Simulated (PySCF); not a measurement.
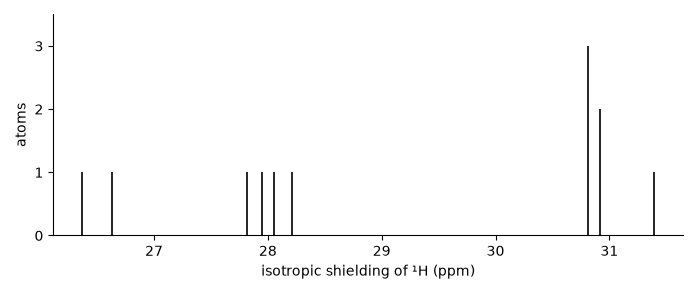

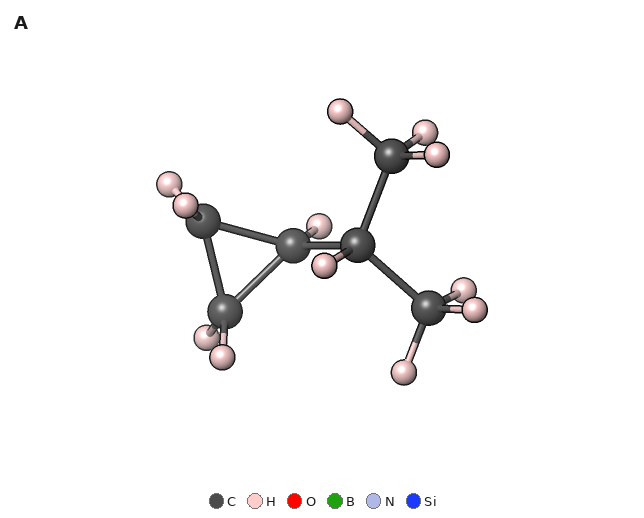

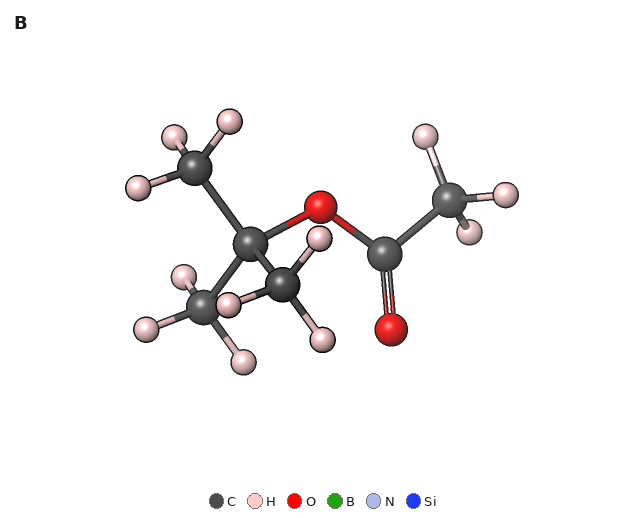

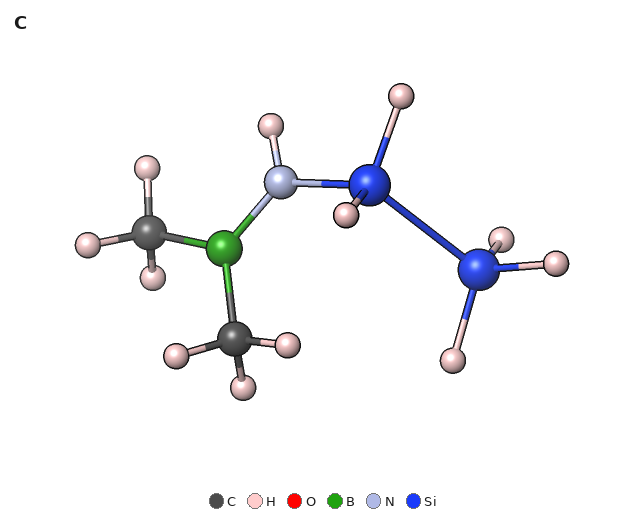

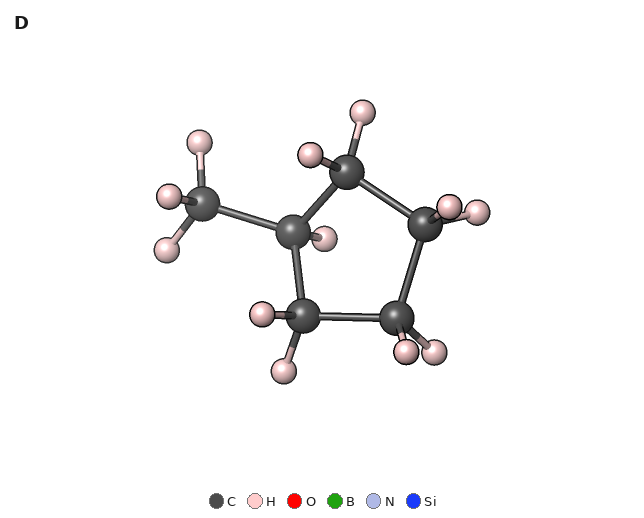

The sticks are computed shieldings of one of the molecules, for one fixed geometry (PBE0-D3(BJ)/def2-SVP) with near-equal lines merged to their mean. Low shielding means a high chemical shift. Method: GIAO B97-2/pcSseg-1 NMR shielding, non-relativistic, gas phase (PySCF 2.14.0).

### Match the spectrum to a structure.

C, `CB(C)N[SiH2][SiH3]`. Its 12 H atoms give lines at 26.37, 26.63, 27.82, 27.95, 28.05, 28.22, 30.81 (3 atoms), 30.91 (2 atoms), 31.39 ppm.

Run times: 4 timed runs behind this (B97-2/pcSseg-1 NMR shielding; inputs of 18 to 20 atoms) took 15 to 32 s of wall time each, on one thread (processor not recorded).
